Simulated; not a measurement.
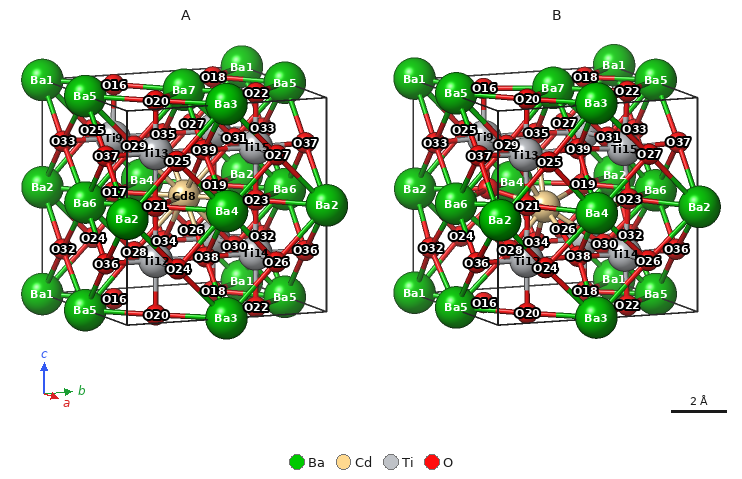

Two geometries of a defect cell of composition Ba7CdTi7O24 (cell charge −1), drawn at one scale. One is the start of a relaxation, the other its converged end. A ball-and-stick model of the cell of the calculation (origin shifted), seen slightly off an axis.

These are results of an electronic-structure code, DFT, PBEsol, PAW, plane waves, not measurements. (plane-wave cutoff 420 eV; k-point mesh 1 × 1 × 1; mesh shifted by (0.25, 0.25, 0.25); collinear spin; atoms relaxed in a fixed cell; force threshold 0.03 eV/Å; at most 80 steps)

### Which of the two is the end point?

Structure B is the relaxed one. Over 9 geometry steps the energy falls by 2.140 eV per cell of the calculation. The largest force component goes from 2.6 to 0.013 eV/Å. The atom that moves furthest is the Cd atom (0.69 Å along [−2 −1 −2]). Largest moves by element: Cd 0.69 Å, O 0.19 Å, Ba 0.15 Å, Ti 0.13 Å. The cell doesn't change. Among the contacts that change: Cd–O 2.799 → 3.543 Å, Cd–O 2.818 → 3.434 Å, Cd–O 2.800 → 2.238 Å, Ba–Cd 4.011 → 3.516 Å. Among the angles between lasting bonds that change: Ba–O–Ti 88.9° → 98.5°, Ti–O–Ti 179.4° → 170.0°, Ti–O–Ti 178.6° → 169.4°. The program noted that the starting moments weren't kept.

Limits of the set-up: the periodic images lie only 7.9 Å apart, so the values are limited by the cell's size; the cell is charged, on a uniform background, and energies carry no finite-size correction.

Run time: the PBEsol relaxation behind this (39 atoms in its input) took 19 s (wall time) on one NVIDIA GB300 GPU, with 8 threads of Arm Neoverse V2. Command: `dft run in.yaml --threads 8 --pin off --max-ram 118750MiB --runs-dir r --events-out ev --progress --plain --backend cuda --devices 0,`. The host was shared, and the program was a development build.
